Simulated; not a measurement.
# Al/AlN/Au: predicting the conductance of a thicker barrier

**Method.** Plane waves with PAW datasets, PBE. Interfaces are relaxed in a short slab (with D3(BJ) where the barrier is layered), set between ideal electrode layers that go on as semi-infinite leads, and the zero-bias conductance G at 300 K comes from T(E) on a typed mesh. The error is the largest of the program's estimates from energy step, mesh, the leads' potential steps and neutrality; its separate bound for narrow resonances between the energies solved isn't counted and can be far larger. The lower electrode is Al (fcc 111), the upper Au (fcc 111) and the barrier AlN (rock salt 111), on a net of side 2.857 Å; d is the distance between the electrodes' last planes.

What is known so far:

| planes in the barrier | d (Å) | G (S/m²) | error (%) | lead step (meV) |
| --- | --- | --- | --- | --- |
| 5 | 8.07 | 1.45e14 | 11 | 17 |
| 7 | 10.44 | 5.07e13 | 21 | 18 |
| 9 | 12.81 | 2.27e13 | 28 | 18 |
| 11 | 15.18 | 1.05e13 | 32 | 18 |

Task: A further run has 13 planes, d = 17.55 Å. Fit G ∝ exp(−βd) to the rows shown and predict its conductance.

A: Take y = ln G: 32.61, 31.56, 30.75 and 29.98. The means are d = 11.62 Å and y = 31.23; Σ(Δd Δy) = −10.29 and Σ(Δd)² = 28.08, so the slope is −0.367 Å⁻¹ (β = 0.367 Å⁻¹). At d = 17.55 Å, y = 31.23 − 0.367 × 5.93 = 29.05, or G = 4.15e12 S/m².

What the calculation gave: The run gave 4.18e12 S/m², with an error estimate of 36 % and a lead step of 18 meV. The prediction is 0.993 times that, a miss under 10 %.

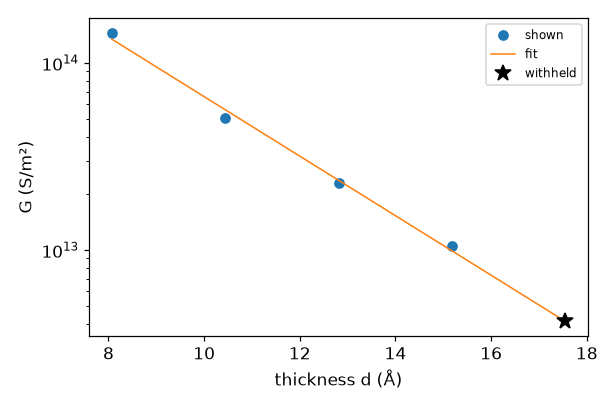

Fit and withheld run.

**Limits.** The interfaces are ideal, one cell wide, strained to a common net and relaxed from one registry with their symmetry kept. PBE's gaps are too small, so true decay constants are likely larger where the Fermi level lies deep in a gap. No spin-orbit coupling, phonons, disorder or image charges enter. The rows shown are chosen by tests on error estimates (under 100 to 120 %), lead steps (under 150 meV, though the program warns over 25), intact interfaces and, for fits, a steady trend in the rows shown; the data set holds 414 series of this kind, and not all pass.

Wall times in the study that this comes from, which may hold more runs than are used here (PBE, cutoff 420 eV), all on 4 threads of Arm Neoverse V1, shared host:

| run | formula | atoms | k-mesh | wall time |
| --- | --- | --- | --- | --- |
| cell relaxation | Al | 3 | 18×18×4 | 5 s |
| cell relaxation | Au | 3 | 18×18×4 | 14 s |
| relaxation of atoms | Al8Au4N5 | 17 | 12×12×1 | 63 s |
| SCF and transmission | Al10Au8N3 | 21 | 12×12×1 | 87 s |
| SCF and transmission | Al11Au8N4 | 23 | 12×12×1 | 97 s |
| SCF and transmission | Al12Au8N5 | 25 | 12×12×1 | 1.8 min |
| SCF and transmission | Al13Au8N6 | 27 | 12×12×1 | 2 min |
| SCF and transmission | Al14Au8N7 | 29 | 12×12×1 | 2.3 min |
